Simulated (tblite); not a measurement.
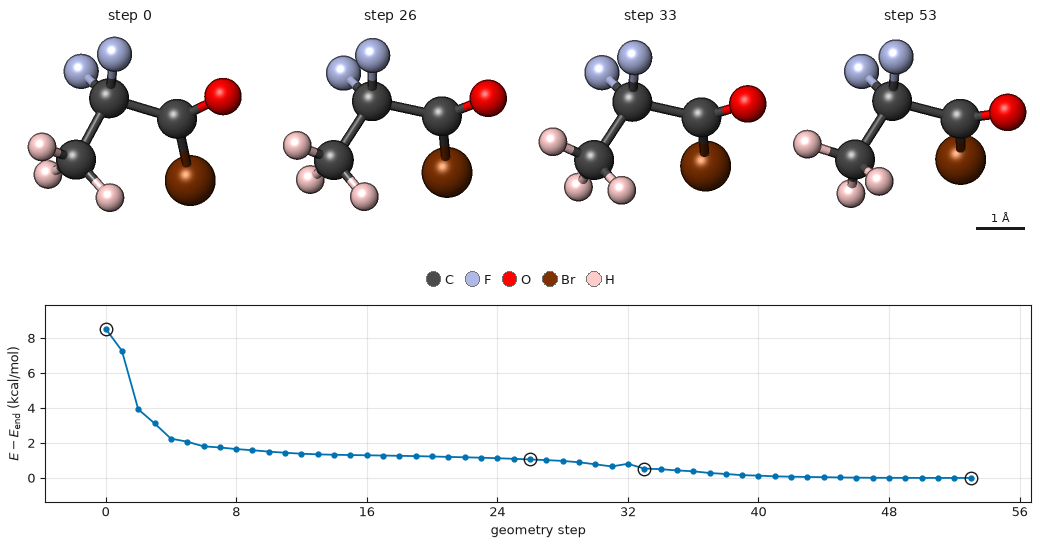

Frames of a relaxation of C₃H₃BrF₂O, marked on the history of the run. The picture is a ball-and-stick view, seen at a tilt.

These are results of GFN2-xTB geometry optimisation, gas phase (tblite 0.8.0), not measurements. 

What happens along the run?

After 53 geometry steps the energy has fallen by 8.54 kcal/mol. An H atom moves most after the best rigid fit: 0.77 Å. Largest moves by element: H 0.77 Å, Br 0.62 Å, O 0.35 Å, F 0.10 Å, C 0.09 Å. Among the contacts that change: C–H 1.128 → 1.088 Å, C–O 1.217 → 1.178 Å, C–F 1.381 → 1.356 Å, C–C 1.520 → 1.531 Å. Among the angles between lasting bonds that change: C–C–Br 118.9° → 111.1°, C–C–C 104.4° → 111.4°, C–C–O 121.5° → 127.2°. Among other motions, groups turn about C–C by about 40°. From step 0 to 26: an H atom moves most (0.24 Å), energy −7.48 kcal/mol. From step 26 to 33: an H atom moves most (0.27 Å), energy −0.52 kcal/mol. From step 33 to 53: an H atom moves most (0.30 Å), energy −0.54 kcal/mol.

The GFN2-xTB geometry optimisation behind this (10 atoms in its input) needed 0.26 s of wall time on one thread of Arm Neoverse V1, with a peak memory of 0.18 GiB. The host was shared, so the time is rough.
